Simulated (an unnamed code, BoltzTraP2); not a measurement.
**Na3SeF (invented, antiperovskite type): band edges, effective masses and transport**

Aim: where do the bands of Na3SeF (invented, antiperovskite type) have their extrema, how heavy are electrons and holes, and what Seebeck coefficient follows?

Method: DFT LDA, scalar-relativistic, plane waves, PAW, in the unnamed code.

## (1) The structure

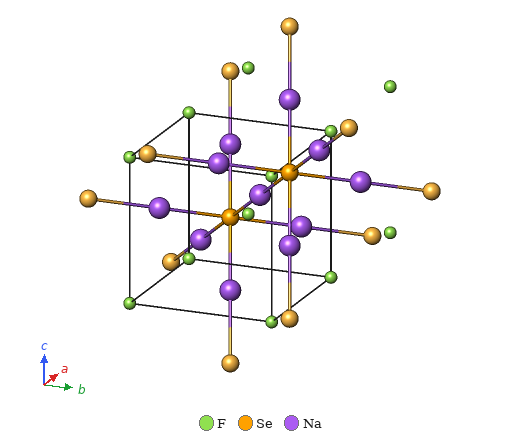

The cell as given, from a free direction (fluorine green, selenium orange, sodium purple). 2×1×1 cells are drawn. Some periodic images of atoms are drawn too.

Coordinates:

```cif
data_structure
_symmetry_space_group_name_H-M 'Pm-3m'
_symmetry_Int_Tables_number 221
_cell_length_a 6.0000
_cell_length_b 6.0000
_cell_length_c 6.0000
_cell_angle_alpha 90.000
_cell_angle_beta 90.000
_cell_angle_gamma 90.000
_cell_volume 216.00
loop_
_atom_site_label
_atom_site_type_symbol
_atom_site_symmetry_multiplicity
_atom_site_Wyckoff_symbol
_atom_site_fract_x
_atom_site_fract_y
_atom_site_fract_z
_atom_site_occupancy
F1 F 1 a 0.00000 0.00000 0.00000 1
Se1 Se 1 b 0.50000 0.50000 0.50000 1
Na1 Na 3 c 0.50000 0.50000 0.00000 1
```

## (2) A first look on a coarse mesh

A coarse mesh with broad smearing shows cheaply whether there is a gap and how far the cell is from rest. The later settings follow from it.

input.yaml

```yaml
crystal:
  lattice:
    - [6.0, 0.0, 0.0]
    - [0.0, 6.0, 0.0]
    - [0.0, 0.0, 6.0]
  atoms:
    - { symbol: F, position: [0.0, 0.0, 0.0] }
    - { symbol: Se, position: [0.5, 0.5, 0.5] }
    - { symbol: Na, position: [0.5, 0.5, 0.0] }
    - { symbol: Na, position: [0.5, 0.0, 0.5] }
    - { symbol: Na, position: [0.0, 0.5, 0.5] }
kpoints:
  mp_grid: { grid: [4, 4, 4] }
hamiltonian:
  xc: lda
scf:
  occupations: { method: gaussian, width: 0.1 }
output:
  forces: true
  stress: true
  eigenvalues: true
```

Started as:

```console
$ dft run input.yaml --threads 4 --pin off --max-ram 9216MiB --backend cpu --events-out ev --progress --plain --runs-dir out
```

Numbers of over 12 decimals in the logs are rounded to 6 here.

The log of the run:

```text
Engine: dft, aarch64-unknown-linux-gnu
Pseudopotentials: kind: paw
Pseudopotential: F, paw, valence charge 7, recommended cutoff 420 eV (normal), F.paw
Pseudopotential: Se, paw, valence charge 16, recommended cutoff 420 eV (normal), Se.paw
Pseudopotential: Na, paw, valence charge 9, recommended cutoff 420 eV (normal), Na.paw
Functional definition: SPW92
  exchange = slater_x
  correlation = pw_c
Crystal: 5 atoms, lattice volume = 216.000 Å³
Basis set: ecut = 420 eV, 4169 PW (Γ)
Bands: 30, of which v1, the nominal top of the filled ones, is band 25 counted from 1 (24 counted from 0)
Symmetry: 48 space group operations
Space group: Pm-3m (ITA 221), of the structure as read, at distance tolerance 6.0e-5 Å
k-points: 10 of 64
Non-local potential: F, projectors of the file, l = 0: 2, l = 1: 2, l = 2: 1
Non-local potential: Se, projectors of the file, l = 0: 2, l = 1: 2, l = 2: 3, l = 3: 1
Non-local potential: Na, projectors of the file, l = 0: 3, l = 1: 2, l = 2: 1
PAW form: soft (Blöchl's): semilocal exchange-correlation on the pseudo side does not see the compensation charge
PAW frozen core: F, regenerated for the run's functional, and the local potential with it (the file was generated under x = pbe(κ = 0.804, μ = 0.219515), c = pbe(β = 0.066725))
PAW frozen core: Se, regenerated for the run's functional, and the local potential with it (the file was generated under x = pbe(κ = 0.804, μ = 0.219515), c = pbe(β = 0.066725))
PAW frozen core: Na, regenerated for the run's functional, and the local potential with it (the file was generated under x = pbe(κ = 0.804, μ = 0.219515), c = pbe(β = 0.066725))
PAW one-centre angular grid: F, 110 points (default); XC on 64 Gauss nodes
PAW one-centre angular grid: Se, 590 points (default); XC on 64 Gauss nodes
PAW one-centre angular grid: Na, 110 points (default); XC on 64 Gauss nodes
Initial density: superposition of atomic densities (neutral atoms: chi_scale 0, normalization atom), corrected by the library's trained network
Initial wavefunctions: pseudopotential atomic-orbital guess
Functional: x = slater, c = lda
SCF iter   1: F=—  HF=-10578.786990 eV  |F-HF|=—  |Δ(HF+E_count)|=         —  Δρ=6.17e-3  dr2=5.63e-2  ethr=1.77e-3  ⟨swp⟩=6.2  Hψ=1285  notcnv=0
preconditioner: auto → Resta (q_TF=auto, 2.138 Å⁻¹)  ε∞=3.2  [insulator: Δε(μ)=1.405 eV  Ē_g=6.320 eV  σ=0.100 eV  W_gap=1.00  n_scr=32 (ndim 8)  ℏωp=9.5 eV  f_vac=0.479  D(μ)=0.00/eV (n_scr^D=0)  ε∞_Penn≈3.2]
SCF iter   2: F=—  HF=-10578.770978 eV  |F-HF|=—  |Δ(HF+E_count)|=   1.60e-2  Δρ=2.96e-3  dr2=1.33e-2  ethr=1.13e-4  ⟨swp⟩=2.0  Hψ=586  notcnv=0  defer=4
SCF iter   3: F=—  HF=-10578.768564 eV  |F-HF|=—  |Δ(HF+E_count)|=   2.41e-3  Δρ=1.17e-3  dr2=2.86e-3  ethr=2.67e-5  ⟨swp⟩=2.0  Hψ=370  notcnv=0
automatic band count: iteration 3 solves 29 bands in place of 30: the levels show a gap, and the empty bands left out lie too high to hold charge; the band table lists the bands solved (type scf.n_extra_bands for more)
SCF iter   4: F=—  HF=-10578.768350 eV  |F-HF|=—  |Δ(HF+E_count)|=   2.15e-4  Δρ=5.11e-4  dr2=7.61e-4  ethr=5.72e-6  ⟨swp⟩=2.0  Hψ=320  notcnv=0
SCF iter   5: F=—  HF=-10578.768389 eV  |F-HF|=—  |Δ(HF+E_count)|=   3.93e-5  Δρ=1.34e-4  dr2=7.84e-5  ethr=1.52e-6  ⟨swp⟩=2.0  Hψ=360  notcnv=0
SCF iter   6: F=—  HF=-10578.768349 eV  |F-HF|=—  |Δ(HF+E_count)|=   3.95e-5  Δρ=3.95e-5  dr2=6.30e-6  ethr=1.57e-7  ⟨swp⟩=2.0  Hψ=510  notcnv=0
SCF iter   7: F=—  HF=-10578.768353 eV  |F-HF|=—  |Δ(HF+E_count)|=   3.19e-6  Δρ=8.47e-6  dr2=2.33e-7  ethr=1.26e-8  ⟨swp⟩=2.0  Hψ=510  notcnv=0
SCF iter   8: F=-10578.768353 eV  HF=-10578.768353 eV  |F-HF|=2.96e-8  |Δ(HF+E_count)|=   3.13e-7  Δρ=1.88e-6  dr2=1.53e-8  ethr=2.00e-10  ⟨swp⟩=5.2  Hψ=1038  notcnv=0
SCF 1 converged in 8 iterations: F = -10578.768353 eV  dr2 = 1.53e-8
  greatest PAW one-centre occupation: 1.000 electrons in one spin orbital (limit 2), on the Se atom at site 1 (counted from 0), in its partial waves of l = 2
SCF converged after 8 iterations
Free energy (F): -10578.768353 eV
Harris-Foulkes:  -10578.768353 eV  (|F-HF|=2.96e-8)
Internal energy: -10578.768353 eV  (E = F + TS)
E sigma→0 (E₀):  -10578.768353 eV
Fermi energy:    -0.437119 eV
--- Per-component energies (eV) ---
  E_band       = -1312.715246
  E_kinetic    = 680.988160
  E_local      = -9033.837507  (includes V_loc(G=0)·N_el)
  E_nonlocal   = -164.761913
  E_hartree    = 3761.808977
  E_xc         = -293.149542
  E_vxc        = -344.653461  (∫ρ·V_xc dr)
  E_paw        = -2747.851665  (= ΣΔE_a)
  E_vpaw       = 25.925188  (= ΣTr[D̂ρ^β])
  E_aug_tail   = 0.001443  (compensation charges beyond the density's cutoff)
  E_ewald      = -2784.719589
  E_core_change = 2.753284  (= ΣΔE_core)
  E_smearing   = -0.000000  (= −TS)
  E_closure    = -0.000000  (closes the sum)
  Σ components = -10578.768353   (vs F -10578.768353, Δ=0.00e0)
--- Forces (eV/Å), atoms counted from 1 ---
  atom   1  F     -0.00000000     0.00000000    -0.00000000
  atom   2  Se     0.00000000     0.00000000     0.00000000
  atom   3  Na     0.00000000     0.00000000    -0.00000000
  atom   4  Na    -0.00000000    -0.00000000     0.00000000
  atom   5  Na     0.00000000    -0.00000000    -0.00000000
  max |Σ_I F_I| component: 9.76e-29 eV/Å
--- Stress (GPa, compression-positive) ---
       -3.311517       0.000000       0.000000
        0.000000      -3.311517       0.000000
        0.000000       0.000000      -3.311517
  P = ⅓ Tr σ = -3.3115 GPa (-33.115 kbar)
--- Band table (eV; the first three rows and the last of 10) ---
  k-point 0: bands = [... 21 lower, -1.8759, -1.2049, -1.2049, -1.2049, 0.3146, 3.0884, 3.0884, 5.2355]
  k-point 1: bands = [... 21 lower, -1.8524, -1.2735, -1.2172, -1.2172, 0.7834, 2.9839, 3.3064, 4.7880]
  k-point 2: bands = [... 21 lower, -1.8275, -1.3204, -1.2308, -1.2308, 1.3933, 2.4681, 3.6747, 4.4707]
  k-point 9: bands = [... 21 lower, -2.1676, -1.2800, -1.2800, -1.2800, 2.9206, 2.9206, 2.9206, 4.2313]
```

Run time: 0.9 s. Hardware: 4 threads of Arm Neoverse V2, shared host; peak memory 0.47 GiB; 3 s of CPU time.

Reading the cycles: dr2 is the Hartree energy of the density residual (eV), the measure of convergence; HF is the Harris–Foulkes estimate of the energy, which meets the free energy F at convergence.

This step gave:

| Quantity | Value |
| --- | --- |
| free energy | -10578.7684 eV |
| pressure | -3.312 GPa |
| energy per atom | -2115.7537 eV |
| volume per atom | 43.20 Å³ |
| VBM k | 0, 0, 0 |
| CBM k | 0, 0, 0 |
| gap on the ground-state mesh | 1.519 eV |
| direct gap on the ground-state mesh | 1.519 eV |

The cell starts stretched (-3.3 GPa), and the mesh shows a gap of 1.52 eV.

## (3) Relaxation

Gaps and masses hang on the geometry, which is therefore relaxed at this level first.

input.yaml, the sections that differ from step 2:

```yaml
kpoints:
  mp_grid: { grid: [6, 6, 6] }
scf:
  occupations: { method: gaussian, width: 0.02 }
relax:
  adjacent_minimum: "off"
  f_tol: 0.005
  max_steps: 80
  cell: { stress_tol: 0.05 }
# crystal, hamiltonian, output: as in step 2
```

The log of the run:

```text
[...]
Crystal: 5 atoms, lattice volume = 216.000 Å³
Basis set: ecut = 420 eV, 4169 PW (Γ)
Bands: 30, of which v1, the nominal top of the filled ones, is band 25 counted from 1 (24 counted from 0)
Symmetry: 48 space group operations
[...]
k-points: 20 of 216
[...]
SCF iter   1: F=—  HF=-10578.787004 eV  |F-HF|=—  |Δ(HF+E_count)|=         —  Δρ=6.17e-3  dr2=5.63e-2  ethr=1.77e-3  ⟨swp⟩=6.8  Hψ=2399  notcnv=0
[...]
SCF iter   8: F=-10578.768704 eV  HF=-10578.768704 eV  |F-HF|=2.64e-8  |Δ(HF+E_count)|=   2.99e-7  Δρ=1.72e-6  dr2=1.33e-8  ethr=2.00e-10  ⟨swp⟩=8.4  Hψ=2231  notcnv=0
SCF 1 converged in 8 iterations: F = -10578.768704 eV  dr2 = 1.33e-8
[...]
relax step   1: F+E_penalty+E_count = -10578.76870437 eV  Δ(F+E_penalty+E_count) = +0.000e0 eV  max|allowed force component| = 5.008e-29 eV/Å  Δτ_max = 0.0000 Å  P = -3.312 GPa  Ω = 216.000 Å³  (8 SCF iters, dr2 threshold 1.00e-7 eV, accepted)
Crystal: 5 atoms, lattice volume = 192.077 Å³
Basis set: ecut = 420 eV, 3743 PW (Γ)
[...]
iter 1 solved again at ethr=1.50e-3 eV; its pass at ethr=3.10e-3 eV (dr2=7.50e-1 eV) is discarded
[...]
SCF iter   8: F=-10579.252214 eV  HF=-10579.252214 eV  |F-HF|=1.69e-7  |Δ(HF+E_count)|=   3.96e-7  Δρ=1.06e-5  dr2=3.05e-7  ethr=1.00e-9  ⟨swp⟩=6.2  Hψ=2635  notcnv=0
SCF 2 converged in 8 iterations: F = -10579.252214 eV  dr2 = 3.05e-7
relax step   2: F+E_penalty+E_count = -10579.25221423 eV  Δ(F+E_penalty+E_count) = -4.835e-1 eV  max|allowed force component| = 7.582e-29 eV/Å  Δτ_max = 0.0000 Å  P = -2.931 GPa  Ω = 192.077 Å³  energy of the carried Pulay correction = +1.352e-2 eV  (8 SCF iters, dr2 threshold 5.00e-7 eV, accepted)
Crystal: 5 atoms, lattice volume = 164.320 Å³
Basis set: ecut = 420 eV, 3191 PW (Γ)
[...]
SCF iter   8: F=-10579.695870 eV  HF=-10579.695870 eV  |F-HF|=3.02e-7  |Δ(HF+E_count)|=   5.25e-7  Δρ=1.17e-5  dr2=3.97e-7  ethr=1.00e-9  ⟨swp⟩=7.7  Hψ=2630  notcnv=0
SCF 3 converged in 8 iterations: F = -10579.695870 eV  dr2 = 3.97e-7
relax step   3: F+E_penalty+E_count = -10579.69586974 eV  Δ(F+E_penalty+E_count) = -4.437e-1 eV  max|allowed force component| = 9.394e-30 eV/Å  Δτ_max = 0.0000 Å  P = -1.799 GPa  Ω = 164.320 Å³  energy of the carried Pulay correction = +3.134e-2 eV  (8 SCF iters, dr2 threshold 5.00e-7 eV, accepted)
[...]
relax step   4: F+E_penalty+E_count = -10579.82166185 eV  Δ(F+E_penalty+E_count) = -1.258e-1 eV  max|allowed force component| = 1.421e-28 eV/Å  Δτ_max = 0.0000 Å  P = +0.803 GPa  Ω = 139.376 Å³  energy of the carried Pulay correction = +4.974e-2 eV  (9 SCF iters, dr2 threshold 5.00e-7 eV, accepted)
[...]
relax step   5: F+E_penalty+E_count = -10579.82932897 eV  Δ(F+E_penalty+E_count) = -7.667e-3 eV  max|allowed force component| = 1.741e-29 eV/Å  Δτ_max = 0.0000 Å  P = -0.156 GPa  Ω = 146.223 Å³  energy of the carried Pulay correction = +4.444e-2 eV  (7 SCF iters, dr2 threshold 5.00e-7 eV, accepted)
[...]
relax step   6: F+E_penalty+E_count = -10579.83079519 eV  Δ(F+E_penalty+E_count) = -1.466e-3 eV  max|allowed force component| = 7.639e-30 eV/Å  Δτ_max = 0.0000 Å  P = -0.013 GPa  Ω = 145.090 Å³  energy of the carried Pulay correction = +4.531e-2 eV  (6 SCF iters, dr2 threshold 6.10e-8 eV, accepted)
[...]
relax step   7: F+E_penalty+E_count = -10579.82099505 eV  Δ(F+E_penalty+E_count) = +9.800e-3 eV  max|allowed force component| = 1.061e-29 eV/Å  Δτ_max = 0.0000 Å  P = -0.134 GPa  Ω = 145.090 Å³  stress off target by 1.34e-1 GPa  SCF on the basis re-selected at this cell (its energy is not comparable with the rows above)  (7 SCF iters)
[...]
relax step   8: F+E_penalty+E_count = -10579.82223060 eV  Δ(F+E_penalty+E_count) = -1.236e-3 eV  max|allowed force component| = 6.558e-29 eV/Å  Δτ_max = 0.0000 Å  P = +0.011 GPa  Ω = 144.041 Å³  energy of the carried Pulay correction = +8.313e-4 eV  (6 SCF iters, dr2 threshold 4.47e-8 eV, accepted)
[...]
SCF iter   6: F=-10579.821442 eV  HF=-10579.821442 eV  |F-HF|=7.28e-12  |Δ(HF+E_count)|=  1.26e-10  Δρ=4.86e-8  dr2=4.83e-12  ethr=1.00e-12  ⟨swp⟩=4.0  Hψ=1761  notcnv=0
SCF 9 converged in 6 iterations: F = -10579.821442 eV  dr2 = 4.83e-12
relax step   9: F+E_penalty+E_count = -10579.82144244 eV  Δ(F+E_penalty+E_count) = +7.882e-4 eV  max|allowed force component| = 9.234e-29 eV/Å  Δτ_max = 0.0000 Å  P = +0.003 GPa  Ω = 144.041 Å³  stress off target by 3.06e-3 GPa  SCF on the basis re-selected at this cell (its energy is not comparable with the rows above)  (6 SCF iters)
[...]
SCF converged after 6 iterations
Free energy (F): -10579.821442 eV
[...]
Internal energy: -10579.821442 eV  (E = F + TS)
E sigma→0 (E₀):  -10579.821442 eV
Fermi energy:    1.114489 eV
[...]
--- Stress (GPa, compression-positive) ---
        0.003060      -0.000000      -0.000000
       -0.000000       0.003060      -0.000000
       -0.000000      -0.000000       0.003060
  P = ⅓ Tr σ = 0.0031 GPa (0.031 kbar)
--- Band table (eV; the first three rows and the last of 20) ---
  k-point 0: bands = [... 21 lower, -0.5458, -0.0519, -0.0519, -0.0519, 2.2807, 5.7082, 5.7082, 8.4823, ... 1 higher]
  k-point 1: bands = [... 21 lower, -0.5113, -0.1958, -0.0809, -0.0809, 2.6230, 5.7331, 5.8619, 7.6854, ... 1 higher]
  k-point 2: bands = [... 21 lower, -0.4190, -0.3467, -0.1612, -0.1612, 3.3600, 5.3659, 6.3169, 7.0956, ... 1 higher]
  k-point 19: bands = [... 21 lower, -0.9016, -0.3468, -0.3468, -0.3468, 5.0155, 5.0155, 5.0155, 7.5410, ... 1 higher]
--- Relaxed structure (7 steps of the walk, 7 accepted, 2 SCFs on fresh bases) ---
  F+E_penalty+E_count = -10579.82144244 eV   max|allowed force component| = 9.234e-29 eV/Å   (the final SCF, on the basis selected at the relaxed cell)
  cell:  # Å, volume = 144.0408 Å³
    - [5.241978, 0, 0]
    - [0, 5.241978, 0]
    - [0, 0, 5.241978]
  atoms:
    - { symbol: F, position: [0, 0, 0] }
    - { symbol: Se, position: [0.500000, 0.500000, 0.500000] }
    - { symbol: Na, position: [0.500000, 0.500000, 0] }
    - { symbol: Na, position: [0.500000, 0, 0.500000] }
    - { symbol: Na, position: [0, 0.500000, 0.500000] }
```

The job ended after 13 s (4 threads; peak memory 0.54 GiB).

The steps of the relaxation:

| step | energy less that of the first step (eV) | largest force component (eV/Å) | pressure (GPa) | volume (Å³) |
| --- | --- | --- | --- | --- |
| 1 | 0.0000 | 0.0000 | -3.31 | 216.00 |
| 2 | -0.4835 | 0.0000 | -2.93 | 192.08 |
| 3 | -0.9272 | 0.0000 | -1.80 | 164.32 |
| 4 | -1.0530 | 0.0000 | 0.80 | 139.38 |
| 5 | -1.0606 | 0.0000 | -0.16 | 146.22 |
| 6 | -1.0621 | 0.0000 | -0.01 | 145.09 |
| 7* | -1.0523 | 0.0000 | -0.13 | 145.09 |
| 8 | -1.0535 | 0.0000 | 0.01 | 144.04 |
| 9* | -1.0527 | 0.0000 | 0.00 | 144.04 |

Relaxation steps marked * repeat the geometry before them on a plane-wave basis chosen anew for their cell, so energy and pressure can jump there.

Forces are held to the 48 operations that the run works with; a distortion that breaks them can't arise in this run.

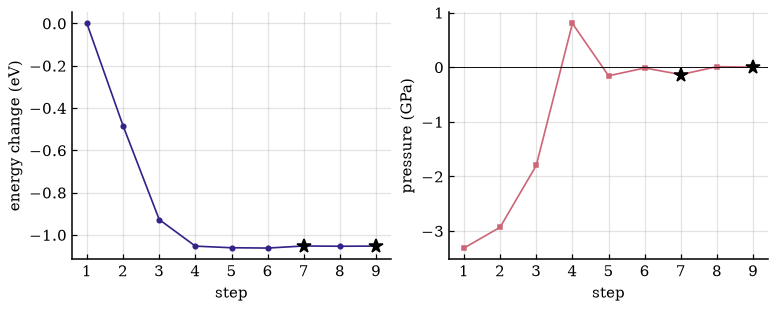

Energy and pressure along the relaxation. Stars mark steps on a basis chosen anew.

| cell as run | before | after | change |
| --- | --- | --- | --- |
| a (Å) | 6.000 | 5.242 | -12.6 % |
| b (Å) | 6.000 | 5.242 | -12.6 % |
| c (Å) | 6.000 | 5.242 | -12.6 % |
| volume (Å³/atom) | 43.20 | 28.81 | -33.3 % |

The relaxed structure:

```xyz
5
Lattice="5.2420 0.0000 0.0000 0.0000 5.2420 0.0000 0.0000 0.0000 5.2420" Properties=species:S:1:pos:R:3 pbc="T T T"
F     0.0000    0.0000    0.0000
Se    2.6210    2.6210    2.6210
Na    2.6210    2.6210    0.0000
Na    2.6210    0.0000    2.6210
Na    0.0000    2.6210    2.6210
```

This step gave:

- free energy: -10579.8214 eV
- pressure: 0.003060 GPa
- energy per atom: -2115.9643 eV
- volume per atom: 28.81 Å³
- gap on the ground-state mesh: 2.333 eV
- direct gap on the ground-state mesh: 2.333 eV

The relaxation ends with a pressure of 0.00 GPa.

## (4) Relaxation

This relaxation starts from the cell in which the run before ended, with a plane-wave basis chosen for that cell.

Edit input.yaml of step 3 so:

```diff
@@ -2,5 +2,5 @@
   lattice:
-    - [6.0, 0.0, 0.0]
-    - [0.0, 6.0, 0.0]
-    - [0.0, 0.0, 6.0]
+    - [5.2419783621, 0.0, 0.0]
+    - [0.0, 5.2419783621, 0.0]
+    - [0.0, 0.0, 5.2419783621]
   atoms:
@@ -21,2 +21,6 @@
   eigenvalues: true
+  write_density: true
+  write_potential: true
+  elf: true
+  volumetric_format: npy
 relax:
```

The log of the run:

```text
[...]
Crystal: 5 atoms, lattice volume = 144.041 Å³
Basis set: ecut = 420 eV, 2801 PW (Γ)
Bands: 30, of which v1, the nominal top of the filled ones, is band 25 counted from 1 (24 counted from 0)
Symmetry: 48 space group operations
[...]
k-points: 20 of 216
[...]
--- Relaxed structure (1 steps of the walk, 1 accepted, 1 SCFs on fresh bases) ---
[...]
cell:  # Å, volume = 144.0408 Å³
    - [5.2419783621, 0.0, 0.0]
    - [0.0, 5.2419783621, 0.0]
    - [0.0, 0.0, 5.2419783621]
  atoms:
    - { symbol: F, position: [0.0, 0.0, 0.0] }
    - { symbol: Se, position: [0.5, 0.5, 0.5] }
    - { symbol: Na, position: [0.5, 0.5, 0.0] }
    - { symbol: Na, position: [0.5, 0.0, 0.5] }
    - { symbol: Na, position: [0.0, 0.5, 0.5] }
[key lines of the parts left out:]
SCF converged after 5 iterations
Free energy (F): -10579.821442 eV
Fermi energy:    1.114489 eV
P = ⅓ Tr σ = 0.0031 GPa (0.031 kbar)
```

It took 2.4 s on 4 threads; peak memory 0.45 GiB; 8.6 s of CPU time.

Little changed from the start: no atom moved by 0.005 Å and no cell edge by 0.1 %.

This step gave:

```
pressure : 0.003061 GPa
```

(Continued in part 2 of 3.)

[Launcher and loader lines and one remark on files are left out of these logs.]

[Logs are printed without paths, hosts, clocks, repeated set-up lines and the standing remarks that a program may print on its own settings, such as how far it seeks lower states.]

[Hosts, paths, dates, database ids (printed as entryN), source tags and the programs' standing remarks are cut or masked in the printed files.]
